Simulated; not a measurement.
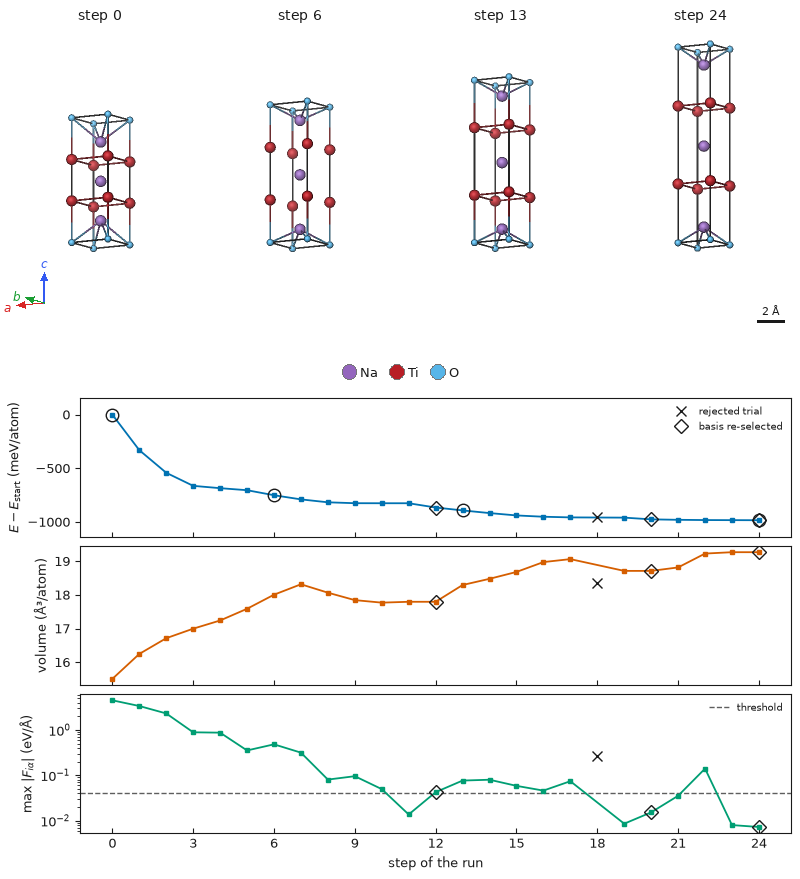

Frames of a relaxation of a crystal of Na$_{3}$Ti$_{2}$O (a generated structure, set up in P4/mmm) (coarse preliminary run), marked on the history of the run. A ball-and-stick model of the cell of the calculation, seen from a free direction.

Level of theory: DFT PBE, scalar-relativistic, plane waves, PAW. Set-up: plane-wave cutoff 420 eV; k-point mesh 6 × 6 × 2; occupations gaussian; smearing width 0.1 eV; collinear spin; cell and atoms relaxed; force threshold 0.04 eV/Å; at most 70 steps.

Question: Describe the path.

Answer: The largest moves relative to the cell, 1.45 Å, are those of Na atoms. Largest moves by element: Na 1.45 Å, Ti 0.49 Å. O stays in place. Cell: a = b 3.145 → 2.800 Å (−11.0 %), c 9.403 → 14.747 Å (+56.8 %). Volume +24.3 %. Near-neighbour distances that change, for instance: Na–Na 2.974 → 6.110 Å, Ti–Ti 3.117 → 5.868 Å, O–Ti 3.143 → 4.440 Å, Na–Ti 2.636 → 3.742 Å. Bond angles that change, for instance: O–Na–O 104.3° → 114.9°, O–Na–O 67.9° → 73.2°. The space group stays P4/mmm (No. 123). After 20 accepted moves (24 points after the start) the energy has fallen by 984 meV per atom. Largest force component: 4.5 eV/Å at the start, 0.0073 eV/Å at the end. The pressure goes from 16.37 to 0.04 GPa. The line search rejected the trial step at point 18 of the run, counted from 0. At 3 points the geometry stayed and the basis and grid were re-selected for the new cell (energy shift of 39.7 meV per atom at most each time). Energy changes below include the shifts from bases selected anew. From step 0 to 6: Na atoms move most (0.82 Å), volume +16.1 %, energy −751 meV per atom. From step 6 to 13: Ti atoms move most (0.21 Å), volume +1.6 %, energy −141 meV per atom. From step 13 to 24: Ti atoms move most (0.13 Å), volume +5.3 %, energy −91.4 meV per atom.

| step | E − E(0), meV/atom | largest force component, eV/Å | pressure, GPa | volume, Å³/atom | note |
| --- | --- | --- | --- | --- | --- |
| 0 | 0.00 | 4.5205 | 16.37 | 15.504 |  |
| 1 | -330.80 | 3.3839 | 9.18 | 16.245 |  |
| 2 | -541.67 | 2.3189 | 4.92 | 16.713 |  |
| 3 | -663.41 | 0.8903 | 2.55 | 16.996 |  |
| 4 | -685.12 | 0.8743 | 1.73 | 17.239 |  |
| 5 | -704.00 | 0.3542 | 0.83 | 17.587 |  |
| 6 | -750.89 | 0.4833 | 0.34 | 18.005 |  |
| 7 | -789.57 | 0.3169 | -0.68 | 18.315 |  |
| 8 | -816.77 | 0.0807 | -0.17 | 18.065 |  |
| 9 | -825.11 | 0.0958 | -0.09 | 17.844 |  |
| 10 | -825.50 | 0.0497 | 0.04 | 17.769 |  |
| 11 | -825.59 | 0.0137 | -0.06 | 17.795 |  |
| 12 | -865.28 | 0.0426 | 2.59 | 17.795 | same geometry, new basis |
| 13 | -892.30 | 0.0768 | 1.52 | 18.293 |  |
| 14 | -917.16 | 0.0801 | 1.34 | 18.477 |  |
| 15 | -939.08 | 0.0587 | 0.93 | 18.681 |  |
| 16 | -951.24 | 0.0461 | 0.19 | 18.974 |  |
| 17 | -957.36 | 0.0743 | -0.85 | 19.062 |  |
| 18 | -949.71 | 0.2659 | 0.21 | 18.358 | rejected |
| 19 | -959.58 | 0.0086 | -0.21 | 18.712 |  |
| 20 | -975.56 | 0.0153 | 0.81 | 18.712 | same geometry, new basis |
| 21 | -979.86 | 0.0354 | 0.77 | 18.815 |  |
| 22 | -982.19 | 0.1408 | -0.17 | 19.227 |  |
| 23 | -982.93 | 0.0080 | 0.02 | 19.268 |  |
| 24 | -983.66 | 0.0073 | 0.04 | 19.268 | same geometry, new basis |

Cost: the PBE cell relaxation behind this (6 atoms in its input) took 5.1 min of wall time on one thread of Arm Neoverse V2, with a peak memory of 0.46 GiB. Command: `dft run input.yaml --threads 1 --pin off --max-ram 2560MiB --backend cpu --events-out ev --progress --plain --runs-dir out`. The host was shared with other jobs. The program was a development build.
